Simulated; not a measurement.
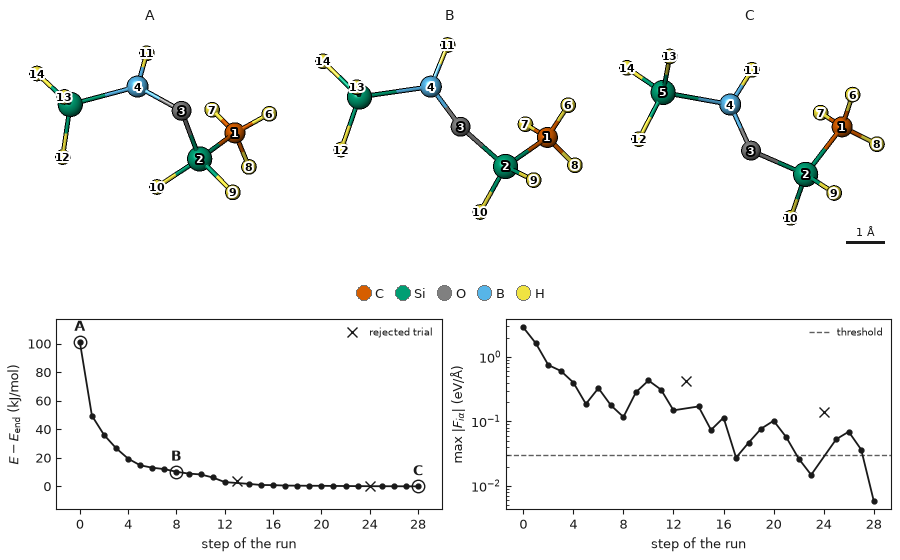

Frames of a relaxation of CH9BOSi2 (coarse preliminary run), marked on the history of the run. A ball-and-stick model, seen at a tilt.

The start comes from a force field.

Level of theory: RKS PBE-D4/def2-SVP. Settings: force threshold 0.03 eV/Å; at most 200 steps.

### Describe the path.

The energy falls by 101.3 kJ/mol in 26 accepted moves (28 points after the start). The largest force component goes from 2.9 to 0.0059 eV/Å. The line search rejected the trial steps at points 13, 24 of the run, counted from 0. The forces were under the threshold at step 17 (counted from 0), but the run went on from there. The atom that moves furthest after the best rigid fit is O3 (1.54 Å). By element the largest moves are O 1.54 Å, H 1.45 Å, Si 0.59 Å, B 0.56 Å, C 0.26 Å. Among the contacts that change: B4–Si5 1.908 → 2.040 Å, O3–B4 1.465 → 1.354 Å, Si5–H13 1.433 → 1.512 Å, Si5–H14 1.443 → 1.511 Å. Among the angles between lasting bonds that change: Si2–O3–B4 109.8° → 133.3°, H13–Si5–H14 112.2° → 106.2°, O3–Si2–H10 111.1° → 105.6°. Among other motions, groups turn about O3–B4 by about 90°, Si2–O3 by about 80°, B4–Si5 by about 55°. Cost: 34 s on 4 threads of Arm Neoverse V2, on a shared host. From step 0 to 8: O3 moves most (1.04 Å), energy −91.1 kJ/mol. From step 8 to 28: H13 moves most (0.92 Å), energy −10.2 kJ/mol.

```json
{"step": "0", "E − E(0), kJ/mol": "0.00", "largest force component, eV/Å": "2.8763", "note": ""}
{"step": "1", "E − E(0), kJ/mol": "-51.74", "largest force component, eV/Å": "1.6312", "note": ""}
{"step": "2", "E − E(0), kJ/mol": "-65.20", "largest force component, eV/Å": "0.7498", "note": ""}
{"step": "3", "E − E(0), kJ/mol": "-74.53", "largest force component, eV/Å": "0.6079", "note": ""}
{"step": "4", "E − E(0), kJ/mol": "-81.89", "largest force component, eV/Å": "0.4013", "note": ""}
{"step": "5", "E − E(0), kJ/mol": "-86.55", "largest force component, eV/Å": "0.1869", "note": ""}
{"step": "6", "E − E(0), kJ/mol": "-88.24", "largest force component, eV/Å": "0.3284", "note": ""}
{"step": "7", "E − E(0), kJ/mol": "-89.23", "largest force component, eV/Å": "0.1781", "note": ""}
{"step": "8", "E − E(0), kJ/mol": "-91.07", "largest force component, eV/Å": "0.1173", "note": ""}
{"step": "9", "E − E(0), kJ/mol": "-92.36", "largest force component, eV/Å": "0.2838", "note": ""}
{"step": "10", "E − E(0), kJ/mol": "-92.96", "largest force component, eV/Å": "0.4320", "note": ""}
{"step": "11", "E − E(0), kJ/mol": "-95.08", "largest force component, eV/Å": "0.3120", "note": ""}
{"step": "12", "E − E(0), kJ/mol": "-98.33", "largest force component, eV/Å": "0.1488", "note": ""}
{"step": "13", "E − E(0), kJ/mol": "-97.45", "largest force component, eV/Å": "0.4204", "note": "rejected"}
{"step": "14", "E − E(0), kJ/mol": "-99.58", "largest force component, eV/Å": "0.1708", "note": ""}
{"step": "15", "E − E(0), kJ/mol": "-100.36", "largest force component, eV/Å": "0.0738", "note": ""}
{"step": "16", "E − E(0), kJ/mol": "-100.45", "largest force component, eV/Å": "0.1146", "note": ""}
{"step": "17", "E − E(0), kJ/mol": "-100.77", "largest force component, eV/Å": "0.0274", "note": ""}
{"step": "18", "E − E(0), kJ/mol": "-100.83", "largest force component, eV/Å": "0.0468", "note": ""}
{"step": "19", "E − E(0), kJ/mol": "-100.91", "largest force component, eV/Å": "0.0771", "note": ""}
{"step": "20", "E − E(0), kJ/mol": "-100.92", "largest force component, eV/Å": "0.1025", "note": ""}
{"step": "21", "E − E(0), kJ/mol": "-101.03", "largest force component, eV/Å": "0.0574", "note": ""}
{"step": "22", "E − E(0), kJ/mol": "-101.08", "largest force component, eV/Å": "0.0266", "note": ""}
{"step": "23", "E − E(0), kJ/mol": "-101.15", "largest force component, eV/Å": "0.0149", "note": ""}
{"step": "24", "E − E(0), kJ/mol": "-101.05", "largest force component, eV/Å": "0.1418", "note": "rejected"}
{"step": "25", "E − E(0), kJ/mol": "-101.23", "largest force component, eV/Å": "0.0529", "note": ""}
{"step": "26", "E − E(0), kJ/mol": "-101.24", "largest force component, eV/Å": "0.0693", "note": ""}
{"step": "27", "E − E(0), kJ/mol": "-101.28", "largest force component, eV/Å": "0.0365", "note": ""}
{"step": "28", "E − E(0), kJ/mol": "-101.31", "largest force component, eV/Å": "0.0059", "note": ""}
```
